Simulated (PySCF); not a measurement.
# CrO3 (chromic anhydride) at M06-2X/def2-SVP

Aim: the energy change on altering one bond length of CrO3 (chromic anhydride) at M06-2X/def2-SVP, from 2 runs. Input form: a Python script.

The results are computed with PySCF 2.14.0.

1 further run of the same task is left out (set aside as unsound or not needed).

## 1. The structure to begin with

CrO3: 4 atoms, total charge 0, spin state singlet. SMILES: `[O]=[Cr](=[O])=[O]`. The shape is that of a PBE0-D4/def2-TZVP optimisation.

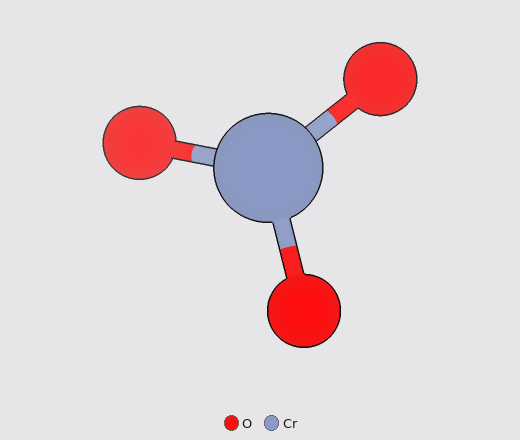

Viewed from a chosen angle; oxygen red, chromium light blue.

## 2. A single-point energy at M06-2X/def2-SVP

The input, calc.py:

```python
from pyscf import gto, dft

system = gto.Mole()
system.atom = '''
O     -2.199036    -1.104809     1.505242
Cr     0.067558     0.367401     0.315433
O      2.662605    -1.040067     0.388547
O     -0.531126     1.777495    -2.209222
'''
system.basis = 'def2-svp'
system.verbose = 4
system.max_memory = 1860
system.unit = 'bohr'
system.build()

calc0 = dft.RKS(system)
calc0.xc = 'm06-2x'
calc0.grids.level = 5
calc0.conv_tol = 1e-10
calc0.kernel()
if not calc0.converged:
    calc0 = calc0.newton().run(calc0.mo_coeff, calc0.mo_occ)

e_final = calc0.e_tot
print('E = %.10f Eh' % e_final)
```

Run with:

```console
$ OMP_NUM_THREADS=1 python calc.py
```

What it wrote:

```text
PySCF version 2.14.0

[INPUT] num. atoms = 4
[INPUT] num. electrons = 48
[INPUT] charge = 0
[INPUT] spin (= nelec alpha-beta = 2S) = 0
[INPUT] symmetry False subgroup None
[INPUT] Mole.unit = bohr
[INPUT] Symbol           X                Y                Z      unit          X                Y                Z       unit  Magmom
[INPUT]  1 O     -1.163679737193  -0.584639745219   0.796539763320 AA   -2.199036000000  -1.104809000000   1.505242000000 Bohr   0.0
[INPUT]  2 Cr     0.035750154015   0.194420236469   0.166919955172 AA    0.067558000000   0.367401000000   0.315433000000 Bohr   0.0
[INPUT]  3 O      1.408989887682  -0.550379754230   0.205610217771 AA    2.662605000000  -1.040067000000   0.388547000000 Bohr   0.0
[INPUT]  4 O     -0.281059775327   0.940609846524  -1.169069936263 AA   -0.531126000000   1.777495000000  -2.209222000000 Bohr   0.0

[... 73 lines left out ...]
converged SCF energy = -1269.54763980813
E = -1269.5476398081 Eh
```

Wall time 45 s (1 thread of Arm Neoverse V2, shared host); peak memory 0.41 GiB.

## 3. The distorted shape

The input, job.py:

```python
from pyscf import gto, dft

mol = gto.M(
    atom='''
O     -2.539042    -1.325650     1.683721
Cr     0.067558     0.367401     0.315433
O      2.662605    -1.040067     0.388547
O     -0.531126     1.777495    -2.209222
''',
    verbose=3,
    unit='bohr',
    max_memory=1860,
    basis='def2-svp',
)

mf = dft.RKS(mol)
mf.xc = 'm06-2x'
mf.grids.level = 5
mf.conv_tol = 1e-10
mf.kernel()
if not mf.converged:
    mf = mf.newton().run(mf.mo_coeff, mf.mo_occ)

e_final = mf.e_tot
print('E = %.10f Eh' % e_final)
```

Run with:

```console
$ OMP_NUM_THREADS=1 python job.py
```

What it wrote:

```text
converged SCF energy = -1269.5021692243
E = -1269.5021692243 Eh
```

Run time: 43 s. Hardware: 1 thread of Arm Neoverse V2, shared host; peak memory 0.41 GiB.

## 4. Summary of results

Level: M06-2X/def2-SVP.

| quantity | value |
| --- | --- |
| first shape: total energy | -1269.54764 Eh |
| first shape: dipole moment | 2.83 D |
| first shape: HOMO energy | -11.06 eV |
| first shape: LUMO energy | -4.26 eV |
| first shape: HOMO–LUMO gap | 6.80 eV |
| distorted shape: total energy | -1269.50217 Eh |
| distorted shape: dipole moment | 3.05 D |
| distorted shape: HOMO energy | -10.74 eV |
| distorted shape: LUMO energy | -4.48 eV |
| distorted shape: HOMO–LUMO gap | 6.26 eV |
| energy change with the O1–Cr2 bond stretched from 1.563 to 1.797 Å | 1.237 eV |

What this shows: With the O1–Cr2 bond stretched from 1.563 to 1.797 Å the energy rises by 1.24 eV (119 kJ/mol). The first shape isn't relaxed at this level, so the change isn't measured from a minimum. Mulliken charges (first shape) run from -0.39 on O1 to +1.16 on Cr2; they depend strongly on the basis.
